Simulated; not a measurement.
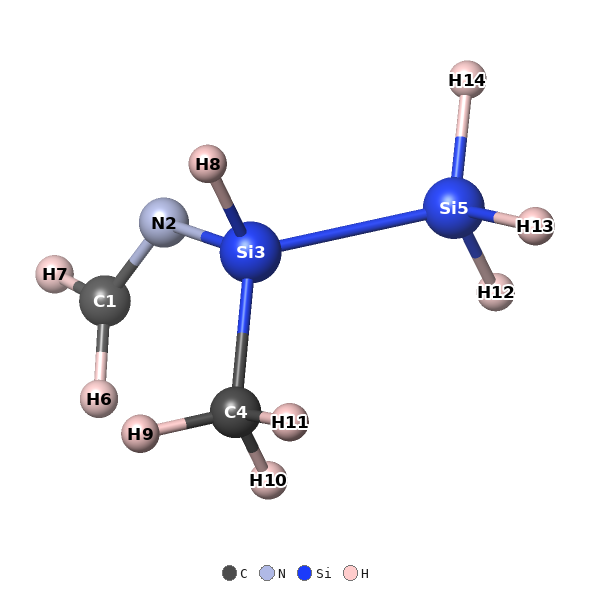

Atoms carry their numbers in the input. Computed geometry: PBE0-D4/def2-TZVP optimisation. No frequency run is at hand to confirm it as a minimum.

Question: How are the neighbours of atom 5 arranged?

Answer: Si5 has 4 neighbours (Si3 at 2.34, H12 at 1.49, H13 at 1.49, H14 at 1.49 Å); the arrangement is tetrahedral.

Question: Describe the coordination of atom 3.

Answer: Si3 has 4 neighbours (N2 at 1.75, C4 at 1.88, Si5 at 2.34, H8 at 1.49 Å); the arrangement is tetrahedral.

Question: Describe the coordination of atom 1.

Answer: C1 has 3 neighbours (N2 at 1.26, H6 at 1.10, H7 at 1.10 Å); the arrangement is trigonal planar.

Question: Describe the coordination of atom 2.

Answer: N2 has 2 neighbours (C1 at 1.26, Si3 at 1.75 Å); the arrangement is bent.

Question: What is the dihedral angle C1–N2–Si3–C4?

Answer: 7° in size, that is syn (eclipsed).

Timing: the PBE0-D4/def2-TZVP relaxation behind this (14 atoms in its input) took 65 s of wall time on 4 threads of Arm Neoverse N1. Command: `dft run in.yaml --threads 4 --pin off --events-out ev --progress --plain --max-ram 10444MiB`. The host was shared, and the program was a development build.
